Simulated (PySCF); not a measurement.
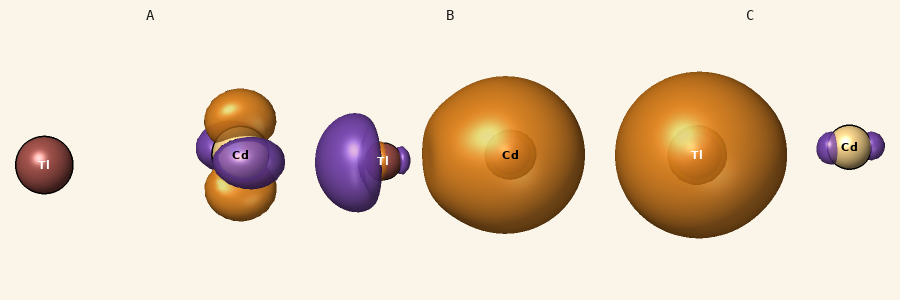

The picture shows: TlCd (charge +1). Three frontier orbitals, each drawn at the value that holds 80 % of its norm (orange and purple are the two phases), in no order; of a degenerate pair one member is drawn.

Core potentials replace the inner electrons of Tl and Cd.

Theory: PySCF, PBE0/def2-SVP, non-relativistic Hamiltonian with scalar-relativistic core potentials where named, at a bond length of 3.289 Å.

Question: Label each orbital by symmetry, say whether it is occupied, and order them by energy.

Answer: Orbital A: δ, occupied, −18.77 eV; almost wholly on Cd.
Orbital C: σ, occupied, −16.20 eV; mainly on Tl (95 %).
Orbital B: σ, occupied, −11.13 eV; mainly on Cd (85 %).
